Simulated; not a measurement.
# Simulated STM of Cr(110)-(2x1)-F, longbridge site, part 3 of 3

Wanted: filled- and empty-state images of Cr(110)-(2x1)-F, longbridge site.

Plane-wave DFT, PBE, built-in PAW (the session's first sound run).

So far, work function, upper face (eV): step 2 (relaxation) 4.96; step 3 (images and spectra) 4.96.

## 4. A changed input

Level of this step: plane-wave DFT, PBE, built-in PAW; Tersoff-Hamann images.

A run with a changed input: it repeats the earlier run that gave the images with kpoints.mp_grid.grid from [14, 26, 1] to [3, 6, 1]; its output block differs too.

input.yaml

```yaml
crystal:
  lattice:
    - [4.9883063258, 0.0, 0.0]
    - [0.8313843876, 2.3515101531, 0.0]
    - [0.0, 0.0, 24.4956435497]
  atoms:
    - { symbol: Cr, position: [0.0, 0.0, 0.3470004772] }
    - { symbol: Cr, position: [0.5, 0.0, 0.3470004772] }
    - { symbol: Cr, position: [0.25, 0.5, 0.4301363836] }
    - { symbol: Cr, position: [0.75, 0.5, 0.4301363836] }
    - { symbol: Cr, position: [0.0, 0.0, 0.5126805288] }
    - { symbol: Cr, position: [0.5, 0.0, 0.5107061351] }
    - { symbol: Cr, position: [0.2806526407, 0.5186209524, 0.593406726] }
    - { symbol: Cr, position: [0.7193473593, 0.4813790476, 0.593406726] }
    - { symbol: F, position: [0.0, 0.0, 0.6474702633] }
kpoints:
  mp_grid: { grid: [3, 6, 1] }
hamiltonian:
  xc: pbe
scf:
  occupations: { method: fermi_dirac, width: 0.05 }
  convergence: { dr2_threshold: 1.0e-09 }
  n_extra_bands: 20
efield:
  axis: 3
  dipole_correction: true
  ramp_position: 0.97
  ramp_width: 0.06
output:
  band_densities: [{ e_range: [-1.0, 0] }, { e_range: [0, 1.0] }]
  write_potential: true
  write_density: true
  volumetric_format: npy
basis:
  ecutwfc: "600 eV"
```

On the command line:

```console
$ dft run input.yaml --threads 4 --pin off --max-ram 6144MiB --backend cpu --events-out ev --progress --plain --runs-dir out
```

Numbers of over 12 decimals in the logs are rounded to 6 here.

Log:

```text
[...]
Crystal: 9 atoms, lattice volume = 287.335 Å³
Basis set: ecut = 600 eV, 9513 PW (Γ)
Bands: 80, of which v1, the nominal top of the filled ones, is band 60 counted from 1 (59 counted from 0)
Symmetry: 2 space group operations
[...]
k-points: 10 of 18
[...]
SCF iter   1: F=—  HF=-27826.455179 eV  |F-HF|=—  |Δ(HF+E_count)|=         —  Δρ=8.50e-3  dr2=1.28e0  ethr=1.77e-3  p=-0.014 e·Å  D=-8.69e-3 V/Å  ΔV_dip=0.21 eV  dr2_dipole=9.79e-2  V_vac-E_F(+/−)=4.54/4.33 eV  ⟨swp⟩=9.4  Hψ=3639  notcnv=0  defer=2
[...]
SCF iter  13: F=-27826.422282 eV  HF=-27826.422282 eV  |F-HF|=6.11e-10  |Δ(HF+E_count)|=  7.09e-10  Δρ=2.79e-7  dr2=5.00e-10  ethr=1.00e-12  p=-0.001 e·Å  D=-6.46e-4 V/Å  ΔV_dip=0.02 eV  dr2_dipole=6.82e-11  V_vac-E_F(+/−)=4.92/4.90 eV  ⟨swp⟩=10.4  Hψ=2272  notcnv=0
SCF 1 converged in 13 iterations: F = -27826.422282 eV  dr2 = 5.00e-10
[...]
SCF converged after 13 iterations
Free energy (F): -27826.422282 eV
[...]
Internal energy: -27826.338432 eV  (E = F + TS)
E sigma→0 (E₀):  -27826.380357 eV
Entropy (-TS):   -0.083850 eV (-9.317 meV/atom)
Fermi energy:    3.405228 eV
Dipole field:    D = -0.000655 V/Å  (p = -0.001040 e·Å, saw-weighted, corrected)
Work function:   Φ+ = 4.9174 eV   Φ− = 4.9013 eV
[...]
--- Band table (eV; the first three rows and the last of 10) ---
  k-point 0: bands = [... 56 lower, 2.5423, 2.7359, 3.4762, 3.7349, 3.9580, 4.0554, 4.1566, 4.2067, ... 16 higher]
  k-point 1: bands = [... 56 lower, 2.3681, 2.6688, 2.7930, 3.0294, 3.2979, 3.5722, 3.7912, 3.9875, ... 16 higher]
  k-point 2: bands = [... 56 lower, 2.8995, 3.5105, 3.6062, 3.6759, 4.0565, 4.0841, 4.1636, 4.2454, ... 16 higher]
  k-point 9: bands = [... 56 lower, 2.2959, 2.3447, 2.4590, 3.1811, 3.3299, 3.5556, 3.6206, 3.7434, ... 16 higher]
--- Band densities, each state counted as filled ---
  window                                       electrons  max residual (eV)  cut levels
  e_range: [-1, 0]                              7.888889             3.5e-6           0
  e_range: [0, 1]                              15.111111             2.8e-4           0
```

Elapsed: 9.2 s, on 4 threads of Intel Xeon Platinum 8488C (Sapphire Rapids), shared host; peak memory 1.3 GiB; 35 s of CPU time.

| quantity | this run | earlier run | difference |
| --- | --- | --- | --- |
| work function, upper face (eV) | 4.917 | 4.956 | -0.038 |
| dipole along the normal (e·Å) | -0.001040 | -0.001669 | 6.3e-4 |
| decay constant at -1 V (Å⁻¹) | 1.349 | 1.267 | 0.082 |
| corrugation at -1 V, setpoint from 3 Å (Å) | 0.4208 | 0.3813 | 0.040 |
| decay constant at +1 V (Å⁻¹) | 1.153 | 1.169 | -0.016 |
| corrugation at +1 V, setpoint from 3 Å (Å) | 0.3816 | 0.3690 | 0.013 |

What moves beyond 0.01 in its unit (for the dipole 0.5 % and 5e-5 e·Å, for corrugations under 0.1 Å a tenth of their size): dipole along the normal (+0.000629 e·Å), decay constant at -1 V (+0.0825 Å⁻¹), corrugation at -1 V, setpoint from 3 Å (+0.0395 Å), work function, upper face (-0.0384 eV) and decay constant at +1 V (-0.0165 Å⁻¹), among others.

The change shows in the results, which are not taken further.

## 5. A changed input

This step: plane-wave DFT, PBE, built-in PAW; Tersoff-Hamann images, but for the change named below.

Another changed input: it repeats the earlier run that gave the images with scf.eigensolver.kind to davidson, basis.precision to f64 and hamiltonian.xc from pbe to r2scan; its output block differs too.

input.yaml, as its differences from that of step 4:

```diff
@@ -16,5 +16,5 @@
 kpoints:
-  mp_grid: { grid: [3, 6, 1] }
+  mp_grid: { grid: [14, 26, 1] }
 hamiltonian:
-  xc: pbe
+  xc: r2scan
 scf:
@@ -23,2 +23,3 @@
   n_extra_bands: 20
+  eigensolver: { kind: davidson }
 efield:
@@ -35 +36,2 @@
   ecutwfc: "600 eV"
+  precision: f64
```

Log:

```text
[...]
Crystal: 9 atoms, lattice volume = 287.335 Å³
Basis set: ecut = 600 eV, 9513 PW (Γ), exchange–correlation on 160×80×800 points (64 copies of the dense FFT grid, shifted against one another)
Bands: 80, of which v1, the nominal top of the filled ones, is band 60 counted from 1 (59 counted from 0)
Symmetry: 2 space group operations
[...]
k-points: 184 of 364
[...]
SCF iter   1: F=—  HF=-27865.155035 eV  |F-HF|=—  |Δ(HF+E_count)|=         —  Δρ=1.34e-2  dr2=1.54e0  dr2_τ=1.46e-1  ethr=1.77e-3  p=-0.014 e·Å  D=-8.69e-3 V/Å  ΔV_dip=0.21 eV  dr2_dipole=1.31e-1  V_vac-E_F(+/−)=4.46/4.25 eV  ⟨swp⟩=6.0  Hψ=62584  notcnv=0
[...]
SCF iter  14: F=-27865.110323 eV  HF=-27865.110323 eV  |F-HF|=1.93e-10  |Δ(HF+E_count)|=  7.13e-10  Δρ=2.36e-7  dr2=3.88e-10  dr2_τ=8.18e-12  ethr=2.37e-12  p=0.000 e·Å  D=2.71e-4 V/Å  ΔV_dip=-0.01 eV  dr2_dipole=8.72e-11  V_vac-E_F(+/−)=5.02/5.03 eV  ⟨swp⟩=2.6  Hψ=26385  notcnv=0
SCF 1 converged in 14 iterations: F = -27865.110323 eV  dr2 = 3.88e-10
[...]
SCF converged after 14 iterations
Free energy (F): -27865.110323 eV
[...]
Internal energy: -27865.041763 eV  (E = F + TS)
E sigma→0 (E₀):  -27865.076043 eV
Entropy (-TS):   -0.068559 eV (-7.618 meV/atom)
Fermi energy:    3.306897 eV
Dipole field:    D = 0.000261 V/Å  (p = 0.000414 e·Å, saw-weighted, corrected)
Work function:   Φ+ = 5.0230 eV   Φ− = 5.0294 eV
[...]
--- Band table (eV; the first three rows and the last of 184) ---
  k-point 0: bands = [... 56 lower, 2.3564, 2.5576, 3.3201, 3.6119, 3.8957, 3.9435, 4.1631, 4.2135, ... 16 higher]
  k-point 1: bands = [... 56 lower, 2.3168, 2.5901, 3.2240, 3.6059, 3.7201, 3.9074, 4.0607, 4.1926, ... 16 higher]
  k-point 2: bands = [... 56 lower, 2.3584, 2.6315, 3.0414, 3.3214, 3.5309, 3.8104, 3.9289, 4.1074, ... 16 higher]
  k-point 183: bands = [... 56 lower, 2.6765, 2.6909, 2.8921, 3.4568, 3.6418, 3.6561, 3.7464, 4.0817, ... 16 higher]
--- Band densities, each state counted as filled ---
  window                                       electrons  max residual (eV)  cut levels
  e_range: [-1, 0]                              6.802198             1.2e-5           0
  e_range: [0, 1]                              13.527473             4.8e-4           0
```

The job ended after 5.2 min (4 threads; peak memory 3.7 GiB).

Numbers from this step:

| Quantity | Value |
| --- | --- |
| energy at zero smearing | -27865.0760 eV |
| work function, upper face | 5.023 eV |
| dipole along the normal | 4.14e-4 e·Å |
| decay constant at -1 V | 1.281 Å⁻¹ |
| decay constant at +1 V | 1.193 Å⁻¹ |

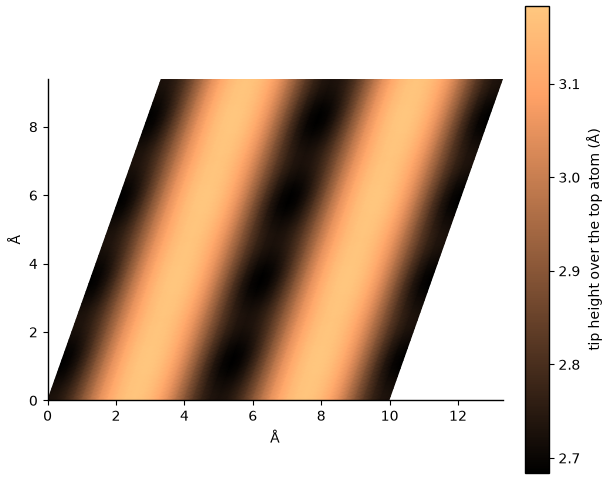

Tip height over the top atom over a1 and a2. Constant current at the density 5.257e-06 e/Å^3, sample bias -1 V. The cell is repeated, with its origin at the lower left corner.

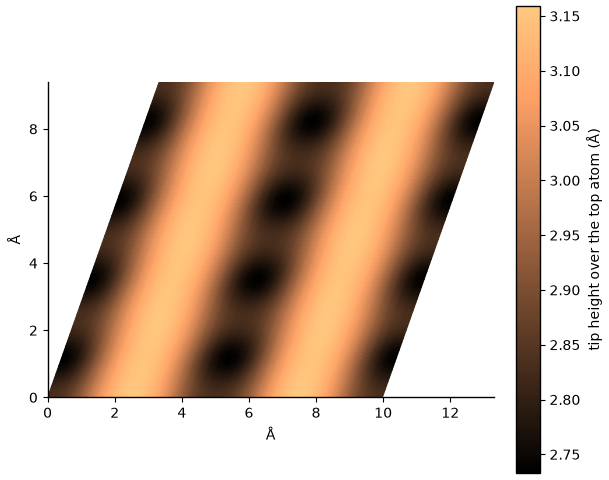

Tip height over the top atom over a1 and a2. Constant current at the density 1.125e-05 e/Å^3, sample bias +1 V. The cell is repeated, with its origin at the lower left corner.

| quantity | this run | earlier run | difference |
| --- | --- | --- | --- |
| work function, upper face (eV) | 5.023 | 4.956 | 0.067 |
| dipole along the normal (e·Å) | 4.14e-4 | -0.001669 | 0.0021 |
| decay constant at -1 V (Å⁻¹) | 1.281 | 1.267 | 0.014 |
| corrugation at -1 V, setpoint from 3 Å (Å) | 0.4990 | 0.3813 | 0.12 |
| decay constant at +1 V (Å⁻¹) | 1.193 | 1.169 | 0.024 |
| corrugation at +1 V, setpoint from 3 Å (Å) | 0.4263 | 0.3690 | 0.057 |

What moves beyond 0.01 in its unit (for the dipole 0.5 % and 5e-5 e·Å, for corrugations under 0.1 Å a tenth of their size): dipole along the normal (+0.00208 e·Å), corrugation at -1 V, setpoint from 3 Å (+0.118 Å), work function, upper face (+0.0673 eV), corrugation at +1 V, setpoint from 3 Å (+0.0573 Å) and decay constant at +1 V (+0.0239 Å⁻¹), among others.

## 6. What came out

```
work function                                                       : 4.96 eV
filled states, sample bias -0.3 V, setpoint the mean density at 3 Å : corrugation 0.36 Å, highest 1.1 Å off the nearest upper atom (Cr)
filled states, sample bias -0.3 V, setpoint the mean density at 5 Å : corrugation 0.18 Å, highest 1.4 Å off the nearest upper atom (Cr)
filled states, sample bias -1 V, setpoint the mean density at 3 Å   : corrugation 0.38 Å, highest 1.1 Å off the nearest upper atom (Cr)
filled states, sample bias -1 V, setpoint the mean density at 5 Å   : corrugation 0.20 Å, highest 1.4 Å off the nearest upper atom (Cr)
filled states, sample bias -2 V, setpoint the mean density at 3 Å   : corrugation 0.39 Å, highest 1.1 Å off the nearest upper atom (Cr)
filled states, sample bias -2 V, setpoint the mean density at 5 Å   : corrugation 0.21 Å, highest 1.4 Å off the nearest upper atom (Cr)
empty states, sample bias +0.3 V, setpoint the mean density at 3 Å  : corrugation 0.25 Å, highest 1.4 Å off the nearest upper atom (Cr)
empty states, sample bias +0.3 V, setpoint the mean density at 5 Å  : corrugation 0.14 Å, highest 1.4 Å off the nearest upper atom (Cr)
empty states, sample bias +1 V, setpoint the mean density at 3 Å    : corrugation 0.37 Å, highest 1.4 Å off the nearest upper atom (Cr)
empty states, sample bias +1 V, setpoint the mean density at 5 Å    : corrugation 0.20 Å, highest 1.4 Å off the nearest upper atom (Cr)
empty states, sample bias +2 V, setpoint the mean density at 3 Å    : corrugation 0.14 Å, highest 1.1 Å off the nearest upper atom (Cr)
empty states, sample bias +2 V, setpoint the mean density at 5 Å    : corrugation 0.051 Å, highest 1.4 Å off the nearest upper atom (Cr)
```

What this shows: The bright spots lie over a point to the side of Cr or, by bias and height, over a site between the upper atoms in the filled states and over a site between the upper atoms or, by bias and height, over a point to the side of Cr in the empty states, with corrugations from 0.051 to 0.39 Å. Between 3 and 5 Å the density falls as exp(−2κz) with κ from 1.05 to 1.31 Å⁻¹, so the current drops by a factor of 8.2 to 14 per ångström. The Tersoff-Hamann model takes an s-wave tip and leaves out forces between tip and sample. The in-plane cell was held at the value typed in, not relaxed. The main runs have no spin polarisation; a magnetic state could lie lower and would change these results.

[Logs are printed without paths, hosts, clocks, repeated set-up lines and the standing remarks that a program may print on its own settings, such as how far it seeks lower states.]

[Hosts, paths, dates, database ids (printed as entryN), source tags and the programs' standing remarks are cut or masked in the printed files.]
